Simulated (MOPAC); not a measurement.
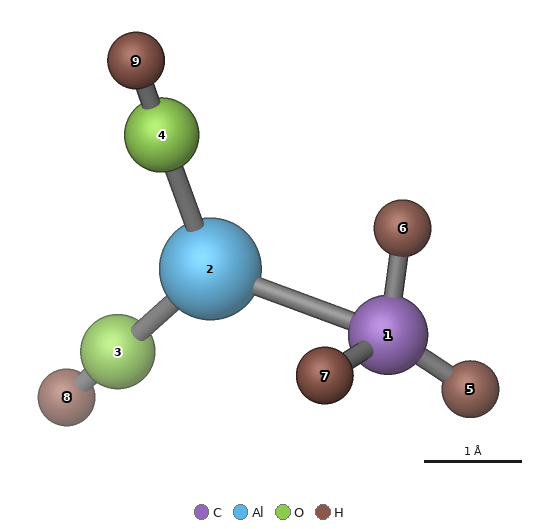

The structure (ball-and-stick view, seen at a tilt; atoms are numbered from 1 in the order of the input). Sticks mark near contacts.

**Excited-state calculation, with input and output: CH$_{5}$AlO$_{2}$ (part 1 of 2)**

- system: CH$_{5}$AlO$_{2}$
- method: INDO/S, RHF, COSMO solvent water (MOPAC 23.2.5)

The geometry was optimised with PM7.

**The input (mol.mop)**
```
indo eps=78.4 maxci=800 cis 1scf n**2=1.776 wrtci=12 c.i.=20 aux(precision=9) threads=1
CH5AlO2, INDO

C -0.060712 1 0.999808 1 -1.096573 1
Al 0.014208 1 -0.444339 1 0.333057 1
O 0.913753 1 -1.833278 1 0.099174 1
O -0.788455 1 -0.106594 1 1.751087 1
H -0.000748 1 1.255307 1 -2.118876 1
H -1.044369 1 1.186953 1 -0.581596 1
H 0.789947 1 1.355507 1 -0.436982 1
H 1.416570 1 -2.586675 1 -0.021627 1
H -1.242760 1 0.082531 1 2.524948 1
```

Machine: 1 thread of Arm Neoverse N1, 54 GiB of memory available, shared host.

Run as:
```bash
mopac mol.mop
```

**What the program printed**
```
MOPAC v23.2.5
INDO CALCULATION RESULTS

 *  INDO       - The INDO Hamiltonian to be used
 *  MAXCI =  800 maximum CI states computed
 *  WRTCI =   12 maximum CI states printed
 *  CIS        - C.I. USES 1 ELECTRON EXCITATIONS ONLY
 *  C.I.=20    - 20 M.O.S TO BE USED IN C.I.
 *  EPS=78.4   - USE COSMO IMPLICIT SOLVATION MODEL
 *  N**2=1.776 - USED IN COSMO-CI
 *  1SCF       - DO 1 SCF AND THEN STOP
 *  THREADS=1  - MULTI-THREADING NOT USED
 *  AUX        - OUTPUT AUXILIARY INFORMATION
 *  WARNING: Specified print options may not behave as expected with INDO
indo eps=78.4 maxci=800 cis 1scf n**2=1.776 wrtci=12 c.i.=20 aux(precision=9) threads=1
 CH5AlO2, INDO

   ATOM   CHEMICAL          X               Y               Z
  NUMBER   SYMBOL      (ANGSTROMS)     (ANGSTROMS)     (ANGSTROMS)

     1       C         -0.06071200  *   0.99980800  *  -1.09657300  *
     2      Al          0.01420800  *  -0.44433900  *   0.33305700  *
     3       O          0.91375300  *  -1.83327800  *   0.09917400  *
     4       O         -0.78845500  *  -0.10659400  *   1.75108700  *
     5       H         -0.00074800  *   1.25530700  *  -2.11887600  *
     6       H         -1.04436900  *   1.18695300  *  -0.58159600  *
     7       H          0.78994700  *   1.35550700  *  -0.43698200  *
     8       H          1.41657000  *  -2.58667500  *  -0.02162700  *
     9       H         -1.24276000  *   0.08253100  *   2.52494800  *

          CARTESIAN COORDINATES

    NO.       ATOM           X           Y           Z

     1         C         -0.0607      0.9998     -1.0966
     2        Al          0.0142     -0.4443      0.3331
     3         O          0.9138     -1.8333      0.0992
     4         O         -0.7885     -0.1066      1.7511
     5         H         -0.0007      1.2553     -2.1189
     6         H         -1.0444      1.1870     -0.5816
     7         H          0.7899      1.3555     -0.4370
     8         H          1.4166     -2.5867     -0.0216
     9         H         -1.2428      0.0825      2.5249

           Empirical Formula: C H5 O2 Al  =     9 atoms

      MOLECULAR POINT GROUP   :   C1

      RHF CALCULATION, NO. OF DOUBLY OCCUPIED LEVELS = 12

 Summary of symmetry occupancy in each shell:

 SHELL
    1   12
    v    9
 TOTAL  21

                     MOLECULAR ORBITALS

    ROOT NO.    1           2           3           4           5           6

           -39.14365   -38.78874   -31.18087   -19.93696   -19.56595   -17.13395

  S  C   1   0.06926    -0.01892     0.70889     0.08086     0.04457    -0.10278
 PX  C   1  -0.00369     0.01412    -0.00526     0.01108     0.09666     0.03522
 PY  C   1  -0.00298    -0.00999     0.03909     0.04459    -0.01607    -0.11313
 PZ  C   1   0.02032    -0.01463     0.05817    -0.12524    -0.11698     0.62717

  S Al   2   0.29443     0.04457     0.19087    -0.40739     0.06315     0.11268
 PX Al   2  -0.02350     0.17451    -0.00099     0.01987     0.24501     0.07356
 PY Al   2  -0.05628    -0.19869     0.18151     0.09227    -0.27160     0.17566
 PZ Al   2   0.13768    -0.14054    -0.16442    -0.18175    -0.18744    -0.21119

  S  O   3   0.48213     0.70959    -0.03120    -0.05390     0.09817     0.00404
 PX  O   3   0.01910     0.03641     0.00043     0.24801    -0.32197     0.03859
 PY  O   3  -0.03413    -0.04760     0.02208    -0.34569     0.51725     0.05524
 PZ  O   3   0.00638    -0.01468    -0.02003    -0.10598     0.04466    -0.08519

  S  O   4   0.69984    -0.48666    -0.09988    -0.07271    -0.06743    -0.07158
 PX  O   4  -0.02478     0.02548     0.01640    -0.29888    -0.18178    -0.11315
 PY  O   4   0.00558    -0.02058     0.02236     0.14783     0.02465     0.15420
 PZ  O   4   0.04641    -0.02844    -0.05750     0.48275     0.38926     0.13543

  S  H   5   0.02311    -0.00279     0.33291     0.14158     0.10977    -0.56330

  S  H   6   0.05087    -0.03351     0.36205    -0.01976    -0.11251     0.14233

  S  H   7   0.04361    -0.00977     0.36489    -0.01182     0.02197     0.25520

  S  H   8   0.22356     0.33068    -0.02073     0.26839    -0.37086    -0.00783

  S  H   9   0.32218    -0.22550    -0.06881     0.36122     0.25791     0.11784

    ROOT NO.    7           8           9          10          11          12

           -15.61060   -12.24911   -12.01865   -11.56282   -11.38818    -9.72555

  S  C   1  -0.00338    -0.00088    -0.02140    -0.01633    -0.00204    -0.09006
 PX  C   1   0.64860    -0.16667    -0.02712     0.04638     0.00640    -0.07135
 PY  C   1   0.08486     0.15366    -0.20763     0.01982    -0.00849     0.72619
 PZ  C   1  -0.00689     0.04694    -0.14659    -0.03301    -0.00625     0.09630

  S Al   2  -0.01787    -0.08207     0.08353    -0.00837     0.00664    -0.31119
 PX Al   2   0.14873     0.21049     0.08686    -0.01827     0.00607     0.04401
 PY Al   2   0.09010     0.04298     0.13579     0.00674     0.00490    -0.16776
 PZ Al   2   0.11294     0.17459    -0.06240     0.01508     0.00058     0.25154

  S  O   3  -0.04052     0.00959     0.00870     0.04315    -0.00301     0.08683
 PX  O   3   0.13133     0.35794     0.38503    -0.20215     0.58441    -0.02083
 PY  O   3  -0.02433     0.16937     0.34838    -0.14607     0.34567     0.15234
 PZ  O   3   0.03521     0.54620    -0.47358     0.52325     0.25233    -0.30585

  S  O   4   0.04336    -0.02668     0.04327    -0.02672    -0.00229     0.03413
 PX  O   4   0.15752     0.51245     0.16585    -0.29003    -0.56713    -0.09652
 PY  O   4  -0.01122     0.09823     0.56422     0.69328    -0.29486     0.14002
 PZ  O   4  -0.00870     0.32363    -0.11313    -0.29516    -0.25767    -0.13561

  S  H   5   0.05219    -0.02920     0.09384     0.03277     0.00374    -0.00753

  S  H   6  -0.50149     0.16715    -0.07915    -0.04152    -0.00575     0.20042

  S  H   7   0.47100    -0.02393    -0.16196     0.01511    -0.00280     0.20671

  S  H   8   0.05039    -0.00887    -0.00878    -0.03746     0.00115    -0.05882

  S  H   9  -0.05032     0.02568    -0.03848     0.02334     0.00108    -0.01924

    ROOT NO.   13          14          15          16          17          18

             0.76308     0.86008     4.23613     5.21777     5.64940     7.45485

  S  C   1  -0.23757    -0.19029     0.54012    -0.09681     0.26304    -0.00723
 PX  C   1   0.04445    -0.13750    -0.01025     0.09605     0.00385     0.70629
 PY  C   1   0.34799     0.10380    -0.01241    -0.28289     0.37802     0.05595
 PZ  C   1  -0.03358    -0.07931    -0.01278    -0.09544     0.13822     0.06410

  S Al   2   0.61528     0.39619     0.10476    -0.02443     0.06691    -0.00285
 PX Al   2  -0.40167     0.63508     0.09736    -0.35116    -0.19116     0.07591
 PY Al   2  -0.23900     0.36431    -0.40753     0.13191     0.46800     0.00151
 PZ Al   2  -0.16715     0.29129     0.38315     0.54237    -0.05052     0.01353

  S  O   3  -0.21045    -0.13102    -0.21627     0.20810     0.26310    -0.03197
 PX  O   3   0.15995    -0.10634     0.02784     0.02533     0.01819    -0.02215
 PY  O   3  -0.04224    -0.14694    -0.01048     0.01889    -0.04024     0.01866
 PZ  O   3   0.01305    -0.08353    -0.06786    -0.06318     0.00675     0.00268

  S  O   4  -0.21072    -0.14450    -0.13804    -0.36489    -0.09093     0.01477
 PX  O   4   0.03586    -0.18762    -0.03950     0.02164     0.01710    -0.00838
 PY  O   4   0.08671    -0.06570     0.07332    -0.00993    -0.05158    -0.00223
 PZ  O   4   0.14162     0.00236    -0.01435    -0.01007     0.01201     0.00914

  S  H   5   0.11559     0.12037    -0.40714     0.02915    -0.07876     0.01035

  S  H   6  -0.01103     0.03404    -0.19690     0.19257    -0.37516     0.49577

  S  H   7   0.03154    -0.04124    -0.18745     0.18120    -0.41444    -0.48575

  S  H   8   0.13191     0.08111     0.20046    -0.21935    -0.30805     0.05589

  S  H   9   0.13196     0.09269     0.12728     0.39471     0.10008    -0.02625

    ROOT NO.   19          20          21

             8.44885     9.70758    10.61913

  S  C   1  -0.03354    -0.01187     0.01076
 PX  C   1  -0.05800     0.00083    -0.01150
 PY  C   1  -0.10457     0.11209     0.00140
 PZ  C   1   0.66013    -0.25082    -0.02336

  S Al   2  -0.11418    -0.12896    -0.00072
 PX Al   2   0.00864    -0.00298    -0.29501
 PY Al   2  -0.12204     0.22524     0.31095
 PZ Al   2   0.10682    -0.27145     0.26320

  S  O   3  -0.09060    -0.08968    -0.03547
 PX  O   3  -0.08007    -0.21720    -0.24997
 PY  O   3   0.13086     0.30847     0.39142
 PZ  O   3   0.00911     0.07756     0.04580

  S  O   4  -0.07753    -0.09713     0.02631
 PX  O   4   0.07045     0.22108    -0.20145
 PY  O   4  -0.01948    -0.11154     0.06854
 PZ  O   4  -0.13091    -0.35687     0.36906

  S  H   5   0.53878    -0.18585    -0.01031

  S  H   6  -0.19370     0.02443    -0.05006

  S  H   7  -0.16731     0.03353     0.00219

  S  H   8   0.22256     0.41753     0.43462

  S  H   9   0.20912     0.46715    -0.39175

 Reference determinate nber   1 is ALPHA 1 -  12
 SINGLE excitations FROM orbs   3 to  12 INTO orbs  13 to  21

 CI excitations=   91:        = 91
 The lowest   91 spin-adapted configurations of multiplicity=  1
     sym   eV   cm**-1 -dets- dipole oscilator X FRAG ....Excitations named from first reference determinate
                       tot  #  Debye  strength

   1      0.000      0.  1  1  0.8479 0.000000 0  0 (    )->(       )
   2      6.066  48923.  1  1  5.5361 0.046928 1  1 (  12)->(  14   )
   3      6.784  54715.  1  1  5.4554 0.181904 1  1 (  12)->(  13   )
   4      7.378  59506.  1  1  5.8704 0.000360 1  1 (  10)->(  14   )
   5      7.492  60428.  1  1  6.7451 0.003279 1  1 (  10)->(  13   )
   6      7.523  60679.  1  1  6.1235 0.077170 1  1 (  11)->(  13   )
   7      7.760  62591.  1  1  5.2008 0.196123 1  1 (  11)->(  14   )
   8      8.023  64712.  1  1  4.8782 0.036649 1  1 (   9)->(  13   )
   9      8.048  64909.  1  1  3.5447 0.035062 1  1 (   9)->(  14   )
  10      8.382  67606.  1  1  4.7436 0.015119 1  1 (   8)->(  13   )
  11      8.474  68351.  1  1  4.0343 0.071679 1  1 (   8)->(  14   )
  12      9.112  73497.  1  1  0.9661 0.038945 1  1 (  12)->(  15   )
  13     10.771  86872.  1  1  1.1555 0.149766 1  1 (  12)->(  17   )
  14     10.856  87559.  1  1  3.9498 0.108068 1  1 (  12)->(  18   )
  15     10.856  87561.  1  1  5.8559 0.262278 1  1 (  12)->(  16   )
  16     11.342  91476.  1  1  9.1485 0.001171 1  1 (  11)->(  15   )
  17     11.661  94051.  1  1  7.8800 0.043908 1  1 (   7)->(  13   )
  18     11.667  94099.  1  1  9.6834 0.056838 1  1 (  10)->(  15   )
  19     11.796  95140.  1  1  4.7676 0.037918 1  1 (  11)->(  16   )
  20     11.881  95825.  1  1  4.4169 0.026289 1  1 (  10)->(  16   )
  21     11.899  95973.  1  1  7.4049 0.075458 1  1 (   9)->(  15   )
  22     12.098  97580.  1  1  7.5743 0.076123 1  1 (   7)->(  14   )
  23     12.115  97712.  1  1  7.6586 0.026102 1  1 (   8)->(  15   )
  24     12.170  98159.  1  1  3.1054 0.019539 1  1 (  12)->(  19   )
  25     12.588 101532.  1  1  3.6003 0.049801 1  1 (   9)->(  16   )
  26     12.656 102077.  1  1  8.8524 0.016385 1  1 (  11)->(  17   )
  27     12.742 102768.  1  1  3.4716 0.031195 1  1 (   8)->(  16   )
  28     12.908 104112.  1  1  9.2446 0.022189 1  1 (  10)->(  17   )
  29     13.272 107042.  1  1  7.1093 0.015148 1  1 (   9)->(  17   )
  30     13.404 108112.  1  1  8.5510 0.048635 1  1 (   6)->(  13   )
  31     13.449 108473.  1  1  7.3930 0.019039 1  1 (   8)->(  17   )
  32     13.801 111313.  1  1  8.7482 0.118543 1  1 (   6)->(  14   )
  33     14.760 119051.  1  1  3.9210 0.009331 1  1 (   7)->(  15   )
  34     15.028 121205.  1  1  8.3368 0.022377 1  1 (  12)->(  20   )
  35     15.029 121215.  1  1 13.5376 0.000579 1  1 (  11)->(  18   )
  36     15.143 122140.  1  1 13.5224 0.003321 1  1 (  10)->(  18   )
  37     15.252 123016.  1  1  1.7374 0.000010 1  1 (  11)->(  20   )
  38     15.340 123722.  1  1 11.8676 0.030311 1  1 (   9)->(  18   )
  39     15.390 124128.  1  1  2.4739 0.008191 1  1 (  10)->(  20   )
  40     15.673 126408.  1  1 12.0774 0.026482 1  1 (   8)->(  18   )
  41     15.757 127088.  1  1  4.5877 0.034024 1  1 (   5)->(  14   )
  42     15.842 127771.  1  1 12.9088 0.000102 1  1 (  11)->(  19   )
  43     15.859 127909.  1  1  1.1958 0.000633 1  1 (  11)->(  21   )
  44     16.012 129143.  1  1 13.2617 0.001905 1  1 (  10)->(  19   )
  45     16.069 129608.  1  1  9.0206 0.054263 1  1 (  12)->(  21   )
  46     16.079 129687.  1  1  5.4370 0.088285 1  1 (   5)->(  13   )
  47     16.134 130128.  1  1  3.4539 0.005267 1  1 (  10)->(  21   )
  48     16.160 130343.  1  1  1.3697 0.005503 1  1 (   9)->(  20   )
  49     16.222 130836.  1  1 11.1723 0.003259 1  1 (   9)->(  19   )
  50     16.272 131239.  1  1  5.1734 0.176058 1  1 (   4)->(  14   )
  51     16.384 132142.  1  1  0.7367 0.013119 1  1 (   8)->(  20   )
  52     16.397 132250.  1  1  7.5972 0.096546 1  1 (   7)->(  16   )
  53     16.440 132599.  1  1  6.0860 0.080258 1  1 (   4)->(  13   )
  54     16.454 132707.  1  1  3.6409 0.234098 1  1 (   7)->(  17   )
  55     16.468 132828.  1  1 11.4175 0.004284 1  1 (   8)->(  19   )
  56     16.810 135585.  1  1  1.1466 0.000614 1  1 (   9)->(  21   )
  57     16.824 135698.  1  1  4.2432 0.124242 1  1 (   6)->(  15   )
  58     17.036 137407.  1  1  0.9689 0.002788 1  1 (   8)->(  21   )
  59     17.695 142721.  1  1  4.4379 0.093068 1  1 (   6)->(  17   )
  60     17.906 144423.  1  1  2.8309 0.109575 1  1 (   7)->(  19   )
  61     18.017 145314.  1  1  9.0495 0.113710 1  1 (   6)->(  16   )
  62     18.161 146477.  1  1  1.2248 0.139696 1  1 (   6)->(  18   )
  63     18.275 147399.  1  1  1.6693 0.294565 1  1 (   7)->(  18   )
  64     19.729 159124.  1  1  8.1350 0.187955 1  1 (   5)->(  15   )
  65     20.188 162830.  1  1  8.9523 0.001703 1  1 (   4)->(  15   )
  66     20.549 165742.  1  1  5.0124 0.148396 1  1 (   5)->(  16   )
  67     20.868 168309.  1  1  3.7458 0.137505 1  1 (   4)->(  16   )
  68     21.063 169883.  1  1  7.9790 0.093158 1  1 (   5)->(  17   )
  69     21.156 170632.  1  1 10.4684 0.001249 1  1 (   7)->(  20   )
  70     21.163 170694.  1  1  0.9712 0.164207 1  1 (   6)->(  19   )
  71     21.439 172915.  1  1  8.5243 0.051009 1  1 (   4)->(  17   )
  72     22.357 180324.  1  1 11.4089 0.005915 1  1 (   7)->(  21   )
  73     23.089 186228.  1  1 11.7087 0.008746 1  1 (   6)->(  20   )
  74     23.140 186635.  1  1 12.8071 0.015593 1  1 (   5)->(  18   )
  75     23.411 188820.  1  1 12.8621 0.006390 1  1 (   4)->(  18   )
  76     24.012 193667.  1  1 12.4401 0.011818 1  1 (   6)->(  21   )
  77     24.184 195061.  1  1 11.8986 0.069661 1  1 (   5)->(  19   )
  78     24.602 198426.  1  1 12.5547 0.001539 1  1 (   4)->(  19   )
  79     24.964 201352.  1  1  2.6234 0.030413 1  1 (   5)->(  20   )
  80     25.372 204639.  1  1  1.7790 0.092349 1  1 (   4)->(  20   )
  81     25.872 208675.  1  1  1.2035 0.004474 1  1 (   5)->(  21   )
  82     26.345 212491.  1  1  2.9440 0.043353 1  1 (   4)->(  21   )
  83     27.527 222018.  1  1  8.4768 0.003460 1  1 (   3)->(  13   )
  84     27.771 223991.  1  1  8.3306 0.025852 1  1 (   3)->(  14   )
  85     30.853 248847.  1  1  4.2950 0.012833 1  1 (   3)->(  15   )
  86     32.048 258483.  1  1  4.2033 0.012674 1  1 (   3)->(  17   )
  87     32.110 258989.  1  1  8.4945 0.020999 1  1 (   3)->(  16   )
  88     32.984 266037.  1  1  0.6894 0.038417 1  1 (   3)->(  18   )
  89     34.298 276631.  1  1  2.1178 0.059982 1  1 (   3)->(  19   )
  90     36.998 298410.  1  1 11.3002 0.023600 1  1 (   3)->(  20   )
  91     38.023 306680.  1  1 12.1639 0.036760 1  1 (   3)->(  21   )
```

Run time: the MOPAC run behind this (9 atoms in its input) took 0.06 s (wall time) on one thread of Arm Neoverse N1. The machine was shared, so the time is rough.
